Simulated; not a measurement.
**Run report: SnHCl₃, molecular dynamics (part 1 of 5)**

- system: SnHCl₃
- method: UKS PBE-D4/def2-SVP

It belongs to a series of runs on one base structure; here: dynamics from the highest image of the converged band. Figures and captions count atoms from 1; the log counts them from 0 in places.

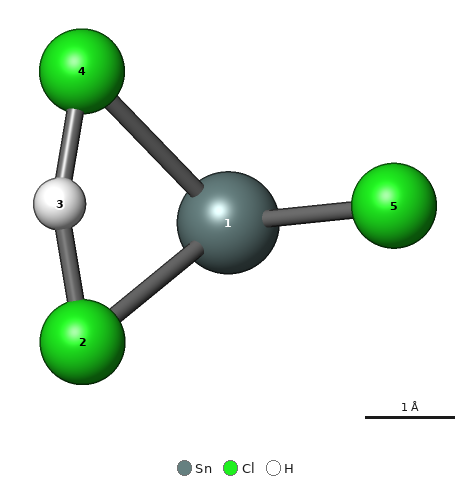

The structure as given in the input (ball-and-stick view, seen at a tilt; atoms are numbered from 1 in the order of the input). Sticks mark near contacts. Bond lengths as drawn: Cl–H 1.57 to 1.58 Å and Cl–Sn 2.41 to 2.68 Å.

## The input
```yaml
crystal:
  periodic: [false, false, false]
  atoms:
    - { symbol: Sn, position_ang: [0.479684, 1.268582, 0.330127] }
    - { symbol: Cl, position_ang: [1.077601, -0.819975, -1.23963] }
    - { symbol: H, position_ang: [-0.479183, -0.651961, -1.046532] }
    - { symbol: Cl, position_ang: [-1.769251, 0.058081, -0.49066] }
    - { symbol: Cl, position_ang: [0.691149, 0.145374, 2.446795] }
magnetization:
  spin_polarized: true
basis:
  gaussian: { orbitals: def2-SVP }
hamiltonian:
  xc: pbe
  dispersion: d4
md:
  timestep: 0.5
  n_steps: 200
  ensemble: nve
  temperature: 100.0
  initial_velocities: maxwell_boltzmann
  seed: 5760
```

Hardware: 2 threads of Arm Neoverse V2, 24 GiB of memory available, shared host.

Launch command:
```bash
dft run input.yaml --threads 2 --pin off --max-ram 3072MiB --backend cpu --events-out ev --progress --plain --runs-dir out
```

## Log
```
Engine: dft, aarch64-unknown-linux-gnu
Functional definition: PBE
  parameter kappa = 0.804
  parameter beta = 0.06672455060314922
  exchange = pbe_x(kappa = kappa, mu = beta*pi^2/3)
  correlation = pbe_c(beta = beta)
934 factors; their error is unknown
mean field evaluation 1: about -43390.6291 eV, gradient 1.4e1 eV
mean field evaluation 2: about -43384.2519 eV, gradient 3.5e1 eV
mean field evaluation 4: about -43391.8150 eV, gradient 1.9e0 eV
mean field evaluation 8: about -43391.8402 eV, gradient 1.9e-2 eV
mean field evaluation 16: about -43391.7999 eV, gradient 8.3e-6 eV
mean field -43391.79989128 eV, -1594.6192339862 hartree, gradient 8.3e-6 eV, S^2 0.000000; 0 other end points of the search recorded, 0 dependent functions left out
the calculation of the forces begins
reference -43391.79992236 eV, -1594.6192351285 hartree; 37, 37 occupied and 48, 48 virtual orbitals, 934 factors
md step     0: t =     0.00 fs  T =   100.0 K  F+E_penalty+E_count = -43392.00186156 eV  E_kin = 0.038778 eV  conserved = -43391.96308356 eV  (29 SCF iters)
these checks for a lower state are left out or cut short: starts, cluster_reference, orbital_swaps, neighbouring_geometries, increment
934 factors; their error is unknown
mean field -43391.79976659 eV, -1594.6192294039 hartree, gradient 3.1e-5 eV, S^2 0.000000; 0 other end points of the search recorded, 0 dependent functions left out
the calculation of the forces begins
reference -43391.79979768 eV, -1594.6192305466 hartree; 37, 37 occupied and 48, 48 virtual orbitals, 934 factors
md step     1: t =     0.50 fs  T =    99.6 K  F+E_penalty+E_count = -43392.00172397 eV  E_kin = 0.038641 eV  conserved = -43391.96308286 eV  (27 SCF iters)
[... from here on the SCF iterations and repeated set-up lines of each step are left out, up to the last step ...]
md step     2: t =     1.00 fs  T =    98.7 K  F+E_penalty+E_count = -43392.00135876 eV  E_kin = 0.038277 eV  conserved = -43391.96308188 eV  (27 SCF iters)
md step     3: t =     1.50 fs  T =    97.2 K  F+E_penalty+E_count = -43392.00077958 eV  E_kin = 0.037699 eV  conserved = -43391.96308065 eV  (26 SCF iters)
md step     4: t =     2.00 fs  T =    95.2 K  F+E_penalty+E_count = -43392.00000404 eV  E_kin = 0.036925 eV  conserved = -43391.96307922 eV  (27 SCF iters)
md step     5: t =     2.50 fs  T =    92.8 K  F+E_penalty+E_count = -43391.99905312 eV  E_kin = 0.035975 eV  conserved = -43391.96307765 eV  (27 SCF iters)
md step     6: t =     3.00 fs  T =    89.9 K  F+E_penalty+E_count = -43391.99795047 eV  E_kin = 0.034875 eV  conserved = -43391.96307594 eV  (27 SCF iters)
md step     7: t =     3.50 fs  T =    86.8 K  F+E_penalty+E_count = -43391.99672174 eV  E_kin = 0.033648 eV  conserved = -43391.96307412 eV  (27 SCF iters)
md step     8: t =     4.00 fs  T =    83.4 K  F+E_penalty+E_count = -43391.99539398 eV  E_kin = 0.032322 eV  conserved = -43391.96307230 eV  (24 SCF iters)
md step     9: t =     4.50 fs  T =    79.7 K  F+E_penalty+E_count = -43391.99399481 eV  E_kin = 0.030924 eV  conserved = -43391.96307050 eV  (24 SCF iters)
md step    10: t =     5.00 fs  T =    76.0 K  F+E_penalty+E_count = -43391.99255182 eV  E_kin = 0.029483 eV  conserved = -43391.96306875 eV  (24 SCF iters)
md step    11: t =     5.50 fs  T =    72.3 K  F+E_penalty+E_count = -43391.99109196 eV  E_kin = 0.028025 eV  conserved = -43391.96306709 eV  (25 SCF iters)
md step    12: t =     6.00 fs  T =    68.5 K  F+E_penalty+E_count = -43391.98964074 eV  E_kin = 0.026575 eV  conserved = -43391.96306530 eV  (24 SCF iters)
md step    13: t =     6.50 fs  T =    64.9 K  F+E_penalty+E_count = -43391.98822265 eV  E_kin = 0.025159 eV  conserved = -43391.96306390 eV  (25 SCF iters)
md step    14: t =     7.00 fs  T =    61.4 K  F+E_penalty+E_count = -43391.98685927 eV  E_kin = 0.023797 eV  conserved = -43391.96306264 eV  (24 SCF iters)
md step    15: t =     7.50 fs  T =    58.0 K  F+E_penalty+E_count = -43391.98556999 eV  E_kin = 0.022508 eV  conserved = -43391.96306158 eV  (24 SCF iters)
md step    16: t =     8.00 fs  T =    55.0 K  F+E_penalty+E_count = -43391.98437143 eV  E_kin = 0.021311 eV  conserved = -43391.96306072 eV  (24 SCF iters)
md step    17: t =     8.50 fs  T =    52.1 K  F+E_penalty+E_count = -43391.98327726 eV  E_kin = 0.020217 eV  conserved = -43391.96306005 eV  (22 SCF iters)
md step    18: t =     9.00 fs  T =    49.6 K  F+E_penalty+E_count = -43391.98229826 eV  E_kin = 0.019239 eV  conserved = -43391.96305956 eV  (23 SCF iters)
md step    19: t =     9.50 fs  T =    47.4 K  F+E_penalty+E_count = -43391.98144240 eV  E_kin = 0.018383 eV  conserved = -43391.96305938 eV  (23 SCF iters)
md step    20: t =    10.00 fs  T =    45.5 K  F+E_penalty+E_count = -43391.98071454 eV  E_kin = 0.017655 eV  conserved = -43391.96305924 eV  (24 SCF iters)
md step    21: t =    10.50 fs  T =    44.0 K  F+E_penalty+E_count = -43391.98011735 eV  E_kin = 0.017058 eV  conserved = -43391.96305923 eV  (23 SCF iters)
md step    22: t =    11.00 fs  T =    42.8 K  F+E_penalty+E_count = -43391.97965113 eV  E_kin = 0.016592 eV  conserved = -43391.96305935 eV  (23 SCF iters)
md step    23: t =    11.50 fs  T =    41.9 K  F+E_penalty+E_count = -43391.97931427 eV  E_kin = 0.016255 eV  conserved = -43391.96305956 eV  (28 SCF iters)
md step    24: t =    12.00 fs  T =    41.4 K  F+E_penalty+E_count = -43391.97910361 eV  E_kin = 0.016044 eV  conserved = -43391.96305990 eV  (21 SCF iters)
md step    25: t =    12.50 fs  T =    41.1 K  F+E_penalty+E_count = -43391.97901476 eV  E_kin = 0.015954 eV  conserved = -43391.96306032 eV  (21 SCF iters)
md step    26: t =    13.00 fs  T =    41.2 K  F+E_penalty+E_count = -43391.97904247 eV  E_kin = 0.015982 eV  conserved = -43391.96306077 eV  (21 SCF iters)
md step    27: t =    13.50 fs  T =    41.6 K  F+E_penalty+E_count = -43391.97918091 eV  E_kin = 0.016120 eV  conserved = -43391.96306122 eV  (21 SCF iters)
md step    28: t =    14.00 fs  T =    42.2 K  F+E_penalty+E_count = -43391.97942376 eV  E_kin = 0.016362 eV  conserved = -43391.96306162 eV  (22 SCF iters)
md step    29: t =    14.50 fs  T =    43.1 K  F+E_penalty+E_count = -43391.97976459 eV  E_kin = 0.016703 eV  conserved = -43391.96306200 eV  (22 SCF iters)
md step    30: t =    15.00 fs  T =    44.2 K  F+E_penalty+E_count = -43391.98019683 eV  E_kin = 0.017134 eV  conserved = -43391.96306248 eV  (21 SCF iters)
md step    31: t =    15.50 fs  T =    45.5 K  F+E_penalty+E_count = -43391.98071344 eV  E_kin = 0.017650 eV  conserved = -43391.96306298 eV  (21 SCF iters)
md step    32: t =    16.00 fs  T =    47.0 K  F+E_penalty+E_count = -43391.98130715 eV  E_kin = 0.018244 eV  conserved = -43391.96306352 eV  (22 SCF iters)
md step    33: t =    16.50 fs  T =    48.8 K  F+E_penalty+E_count = -43391.98197014 eV  E_kin = 0.018906 eV  conserved = -43391.96306412 eV  (21 SCF iters)
md step    34: t =    17.00 fs  T =    50.6 K  F+E_penalty+E_count = -43391.98269386 eV  E_kin = 0.019629 eV  conserved = -43391.96306478 eV  (21 SCF iters)
md step    35: t =    17.50 fs  T =    52.6 K  F+E_penalty+E_count = -43391.98346887 eV  E_kin = 0.020403 eV  conserved = -43391.96306549 eV  (23 SCF iters)
md step    36: t =    18.00 fs  T =    54.7 K  F+E_penalty+E_count = -43391.98428464 eV  E_kin = 0.021218 eV  conserved = -43391.96306622 eV  (23 SCF iters)
md step    37: t =    18.50 fs  T =    56.9 K  F+E_penalty+E_count = -43391.98512944 eV  E_kin = 0.022062 eV  conserved = -43391.96306704 eV  (23 SCF iters)
md step    38: t =    19.00 fs  T =    59.1 K  F+E_penalty+E_count = -43391.98599030 eV  E_kin = 0.022922 eV  conserved = -43391.96306793 eV  (24 SCF iters)
md step    39: t =    19.50 fs  T =    61.3 K  F+E_penalty+E_count = -43391.98685309 eV  E_kin = 0.023784 eV  conserved = -43391.96306890 eV  (23 SCF iters)
md step    40: t =    20.00 fs  T =    63.5 K  F+E_penalty+E_count = -43391.98770266 eV  E_kin = 0.024633 eV  conserved = -43391.96306991 eV  (23 SCF iters)
md step    41: t =    20.50 fs  T =    65.6 K  F+E_penalty+E_count = -43391.98852310 eV  E_kin = 0.025452 eV  conserved = -43391.96307093 eV  (23 SCF iters)
md step    42: t =    21.00 fs  T =    67.6 K  F+E_penalty+E_count = -43391.98929815 eV  E_kin = 0.026226 eV  conserved = -43391.96307197 eV  (23 SCF iters)
md step    43: t =    21.50 fs  T =    69.5 K  F+E_penalty+E_count = -43391.99001151 eV  E_kin = 0.026939 eV  conserved = -43391.96307299 eV  (23 SCF iters)
md step    44: t =    22.00 fs  T =    71.1 K  F+E_penalty+E_count = -43391.99064738 eV  E_kin = 0.027573 eV  conserved = -43391.96307395 eV  (23 SCF iters)
md step    45: t =    22.50 fs  T =    72.5 K  F+E_penalty+E_count = -43391.99119094 eV  E_kin = 0.028116 eV  conserved = -43391.96307480 eV  (22 SCF iters)
md step    46: t =    23.00 fs  T =    73.6 K  F+E_penalty+E_count = -43391.99162890 eV  E_kin = 0.028553 eV  conserved = -43391.96307555 eV  (23 SCF iters)
md step    47: t =    23.50 fs  T =    74.5 K  F+E_penalty+E_count = -43391.99194990 eV  E_kin = 0.028874 eV  conserved = -43391.96307614 eV  (22 SCF iters)
md step    48: t =    24.00 fs  T =    75.0 K  F+E_penalty+E_count = -43391.99214497 eV  E_kin = 0.029068 eV  conserved = -43391.96307657 eV  (23 SCF iters)
md step    49: t =    24.50 fs  T =    75.1 K  F+E_penalty+E_count = -43391.99220809 eV  E_kin = 0.029131 eV  conserved = -43391.96307692 eV  (28 SCF iters)
md step    50: t =    25.00 fs  T =    74.9 K  F+E_penalty+E_count = -43391.99213592 eV  E_kin = 0.029059 eV  conserved = -43391.96307694 eV  (23 SCF iters)
md step    51: t =    25.50 fs  T =    74.4 K  F+E_penalty+E_count = -43391.99192874 eV  E_kin = 0.028852 eV  conserved = -43391.96307662 eV  (23 SCF iters)
md step    52: t =    26.00 fs  T =    73.5 K  F+E_penalty+E_count = -43391.99159064 eV  E_kin = 0.028514 eV  conserved = -43391.96307630 eV  (23 SCF iters)
md step    53: t =    26.50 fs  T =    72.3 K  F+E_penalty+E_count = -43391.99112858 eV  E_kin = 0.028053 eV  conserved = -43391.96307566 eV  (23 SCF iters)
md step    54: t =    27.00 fs  T =    70.9 K  F+E_penalty+E_count = -43391.99055346 eV  E_kin = 0.027479 eV  conserved = -43391.96307481 eV  (23 SCF iters)
md step    55: t =    27.50 fs  T =    69.1 K  F+E_penalty+E_count = -43391.98987946 eV  E_kin = 0.026806 eV  conserved = -43391.96307375 eV  (23 SCF iters)
md step    56: t =    28.00 fs  T =    67.2 K  F+E_penalty+E_count = -43391.98912398 eV  E_kin = 0.026051 eV  conserved = -43391.96307251 eV  (23 SCF iters)
md step    57: t =    28.50 fs  T =    65.1 K  F+E_penalty+E_count = -43391.98830747 eV  E_kin = 0.025236 eV  conserved = -43391.96307121 eV  (23 SCF iters)
md step    58: t =    29.00 fs  T =    62.9 K  F+E_penalty+E_count = -43391.98745259 eV  E_kin = 0.024383 eV  conserved = -43391.96306967 eV  (23 SCF iters)
md step    59: t =    29.50 fs  T =    60.6 K  F+E_penalty+E_count = -43391.98658448 eV  E_kin = 0.023516 eV  conserved = -43391.96306802 eV  (23 SCF iters)
md step    60: t =    30.00 fs  T =    58.4 K  F+E_penalty+E_count = -43391.98572979 eV  E_kin = 0.022663 eV  conserved = -43391.96306630 eV  (23 SCF iters)
md step    61: t =    30.50 fs  T =    56.4 K  F+E_penalty+E_count = -43391.98491621 eV  E_kin = 0.021852 eV  conserved = -43391.96306456 eV  (22 SCF iters)
md step    62: t =    31.00 fs  T =    54.4 K  F+E_penalty+E_count = -43391.98417187 eV  E_kin = 0.021109 eV  conserved = -43391.96306282 eV  (24 SCF iters)
md step    63: t =    31.50 fs  T =    52.8 K  F+E_penalty+E_count = -43391.98352463 eV  E_kin = 0.020463 eV  conserved = -43391.96306115 eV  (23 SCF iters)
md step    64: t =    32.00 fs  T =    51.4 K  F+E_penalty+E_count = -43391.98300132 eV  E_kin = 0.019942 eV  conserved = -43391.96305965 eV  (19 SCF iters)
md step    65: t =    32.50 fs  T =    50.5 K  F+E_penalty+E_count = -43391.98262697 eV  E_kin = 0.019569 eV  conserved = -43391.96305832 eV  (23 SCF iters)
md step    66: t =    33.00 fs  T =    49.9 K  F+E_penalty+E_count = -43391.98242396 eV  E_kin = 0.019367 eV  conserved = -43391.96305714 eV  (24 SCF iters)
md step    67: t =    33.50 fs  T =    49.9 K  F+E_penalty+E_count = -43391.98241125 eV  E_kin = 0.019355 eV  conserved = -43391.96305636 eV  (23 SCF iters)
md step    68: t =    34.00 fs  T =    50.4 K  F+E_penalty+E_count = -43391.98260303 eV  E_kin = 0.019547 eV  conserved = -43391.96305581 eV  (23 SCF iters)
md step    69: t =    34.50 fs  T =    51.5 K  F+E_penalty+E_count = -43391.98300852 eV  E_kin = 0.019953 eV  conserved = -43391.96305566 eV  (23 SCF iters)
md step    70: t =    35.00 fs  T =    53.1 K  F+E_penalty+E_count = -43391.98363056 eV  E_kin = 0.020575 eV  conserved = -43391.96305597 eV  (23 SCF iters)
md step    71: t =    35.50 fs  T =    55.2 K  F+E_penalty+E_count = -43391.98446506 eV  E_kin = 0.021408 eV  conserved = -43391.96305692 eV  (25 SCF iters)
md step    72: t =    36.00 fs  T =    57.9 K  F+E_penalty+E_count = -43391.98549973 eV  E_kin = 0.022441 eV  conserved = -43391.96305837 eV  (24 SCF iters)
md step    73: t =    36.50 fs  T =    61.0 K  F+E_penalty+E_count = -43391.98671401 eV  E_kin = 0.023654 eV  conserved = -43391.96306035 eV  (24 SCF iters)
md step    74: t =    37.00 fs  T =    64.5 K  F+E_penalty+E_count = -43391.98807855 eV  E_kin = 0.025016 eV  conserved = -43391.96306294 eV  (29 SCF iters)
md step    75: t =    37.50 fs  T =    68.3 K  F+E_penalty+E_count = -43391.98955514 eV  E_kin = 0.026489 eV  conserved = -43391.96306612 eV  (24 SCF iters)
md step    76: t =    38.00 fs  T =    72.3 K  F+E_penalty+E_count = -43391.99109726 eV  E_kin = 0.028027 eV  conserved = -43391.96306982 eV  (27 SCF iters)
md step    77: t =    38.50 fs  T =    76.3 K  F+E_penalty+E_count = -43391.99265133 eV  E_kin = 0.029577 eV  conserved = -43391.96307390 eV  (27 SCF iters)
md step    78: t =    39.00 fs  T =    80.2 K  F+E_penalty+E_count = -43391.99415891 eV  E_kin = 0.031081 eV  conserved = -43391.96307825 eV  (27 SCF iters)
md step    79: t =    39.50 fs  T =    83.8 K  F+E_penalty+E_count = -43391.99555945 eV  E_kin = 0.032477 eV  conserved = -43391.96308243 eV  (27 SCF iters)
md step    80: t =    40.00 fs  T =    86.9 K  F+E_penalty+E_count = -43391.99679507 eV  E_kin = 0.033709 eV  conserved = -43391.96308619 eV  (27 SCF iters)
md step    81: t =    40.50 fs  T =    89.6 K  F+E_penalty+E_count = -43391.99781554 eV  E_kin = 0.034726 eV  conserved = -43391.96308915 eV  (28 SCF iters)
md step    82: t =    41.00 fs  T =    91.5 K  F+E_penalty+E_count = -43391.99858459 eV  E_kin = 0.035493 eV  conserved = -43391.96309115 eV  (26 SCF iters)
md step    83: t =    41.50 fs  T =    92.8 K  F+E_penalty+E_count = -43391.99908505 eV  E_kin = 0.035994 eV  conserved = -43391.96309125 eV  (26 SCF iters)
md step    84: t =    42.00 fs  T =    93.4 K  F+E_penalty+E_count = -43391.99932586 eV  E_kin = 0.036236 eV  conserved = -43391.96308937 eV  (27 SCF iters)
md step    85: t =    42.50 fs  T =    93.5 K  F+E_penalty+E_count = -43391.99934497 eV  E_kin = 0.036259 eV  conserved = -43391.96308563 eV  (26 SCF iters)
md step    86: t =    43.00 fs  T =    93.2 K  F+E_penalty+E_count = -43391.99920946 eV  E_kin = 0.036129 eV  conserved = -43391.96308016 eV  (27 SCF iters)
md step    87: t =    43.50 fs  T =    92.7 K  F+E_penalty+E_count = -43391.99901202 eV  E_kin = 0.035939 eV  conserved = -43391.96307349 eV  (27 SCF iters)
md step    88: t =    44.00 fs  T =    92.3 K  F+E_penalty+E_count = -43391.99886215 eV  E_kin = 0.035796 eV  conserved = -43391.96306647 eV  (23 SCF iters)
md step    89: t =    44.50 fs  T =    92.4 K  F+E_penalty+E_count = -43391.99887297 eV  E_kin = 0.035813 eV  conserved = -43391.96306015 eV  (23 SCF iters)
md step    90: t =    45.00 fs  T =    93.1 K  F+E_penalty+E_count = -43391.99914505 eV  E_kin = 0.036089 eV  conserved = -43391.96305559 eV  (24 SCF iters)
md step    91: t =    45.50 fs  T =    94.6 K  F+E_penalty+E_count = -43391.99974987 eV  E_kin = 0.036696 eV  conserved = -43391.96305373 eV  (24 SCF iters)
md step    92: t =    46.00 fs  T =    97.1 K  F+E_penalty+E_count = -43392.00071594 eV  E_kin = 0.037661 eV  conserved = -43391.96305492 eV  (23 SCF iters)
md step    93: t =    46.50 fs  T =   100.5 K  F+E_penalty+E_count = -43392.00202148 eV  E_kin = 0.038962 eV  conserved = -43391.96305950 eV  (23 SCF iters)
md step    94: t =    47.00 fs  T =   104.5 K  F+E_penalty+E_count = -43392.00359351 eV  E_kin = 0.040527 eV  conserved = -43391.96306684 eV  (23 SCF iters)
md step    95: t =    47.50 fs  T =   108.9 K  F+E_penalty+E_count = -43392.00531647 eV  E_kin = 0.042240 eV  conserved = -43391.96307599 eV  (24 SCF iters)
md step    96: t =    48.00 fs  T =   113.4 K  F+E_penalty+E_count = -43392.00704705 eV  E_kin = 0.043961 eV  conserved = -43391.96308564 eV  (24 SCF iters)
md step    97: t =    48.50 fs  T =   117.4 K  F+E_penalty+E_count = -43392.00863339 eV  E_kin = 0.045539 eV  conserved = -43391.96309458 eV  (29 SCF iters)
md step    98: t =    49.00 fs  T =   120.8 K  F+E_penalty+E_count = -43392.00993458 eV  E_kin = 0.046833 eV  conserved = -43391.96310179 eV  (23 SCF iters)
md step    99: t =    49.50 fs  T =   123.1 K  F+E_penalty+E_count = -43392.01083732 eV  E_kin = 0.047731 eV  conserved = -43391.96310637 eV  (28 SCF iters)
md step   100: t =    50.00 fs  T =   124.2 K  F+E_penalty+E_count = -43392.01126846 eV  E_kin = 0.048160 eV  conserved = -43391.96310802 eV  (28 SCF iters)
md step   101: t =    50.50 fs  T =   124.0 K  F+E_penalty+E_count = -43392.01120074 eV  E_kin = 0.048094 eV  conserved = -43391.96310674 eV  (28 SCF iters)
md step   102: t =    51.00 fs  T =   122.6 K  F+E_penalty+E_count = -43392.01065305 eV  E_kin = 0.047550 eV  conserved = -43391.96310286 eV  (29 SCF iters)
md step   103: t =    51.50 fs  T =   120.1 K  F+E_penalty+E_count = -43392.00968571 eV  E_kin = 0.046589 eV  conserved = -43391.96309690 eV  (24 SCF iters)
md step   104: t =    52.00 fs  T =   116.8 K  F+E_penalty+E_count = -43392.00839236 eV  E_kin = 0.045303 eV  conserved = -43391.96308951 eV  (24 SCF iters)
md step   105: t =    52.50 fs  T =   113.0 K  F+E_penalty+E_count = -43392.00688978 eV  E_kin = 0.043808 eV  conserved = -43391.96308137 eV  (24 SCF iters)
md step   106: t =    53.00 fs  T =   108.9 K  F+E_penalty+E_count = -43392.00530683 eV  E_kin = 0.042234 eV  conserved = -43391.96307287 eV  (24 SCF iters)
md step   107: t =    53.50 fs  T =   105.0 K  F+E_penalty+E_count = -43392.00377505 eV  E_kin = 0.040710 eV  conserved = -43391.96306515 eV  (23 SCF iters)
md step   108: t =    54.00 fs  T =   101.5 K  F+E_penalty+E_count = -43392.00241739 eV  E_kin = 0.039359 eV  conserved = -43391.96305844 eV  (24 SCF iters)
md step   109: t =    54.50 fs  T =    98.7 K  F+E_penalty+E_count = -43392.00134115 eV  E_kin = 0.038288 eV  conserved = -43391.96305316 eV  (24 SCF iters)
md step   110: t =    55.00 fs  T =    96.9 K  F+E_penalty+E_count = -43392.00063094 eV  E_kin = 0.037581 eV  conserved = -43391.96304980 eV  (21 SCF iters)
md step   111: t =    55.50 fs  T =    96.2 K  F+E_penalty+E_count = -43392.00034285 eV  E_kin = 0.037295 eV  conserved = -43391.96304834 eV  (21 SCF iters)
md step   112: t =    56.00 fs  T =    96.6 K  F+E_penalty+E_count = -43392.00050142 eV  E_kin = 0.037452 eV  conserved = -43391.96304908 eV  (22 SCF iters)
md step   113: t =    56.50 fs  T =    98.1 K  F+E_penalty+E_count = -43392.00109659 eV  E_kin = 0.038045 eV  conserved = -43391.96305198 eV  (24 SCF iters)
```

The PBE-D4/def2-SVP dynamics run behind this (5 atoms in its input) took 6.4 min of wall time on 2 threads of Arm Neoverse V2. The machine was shared, so the time is rough. The program was a development build.
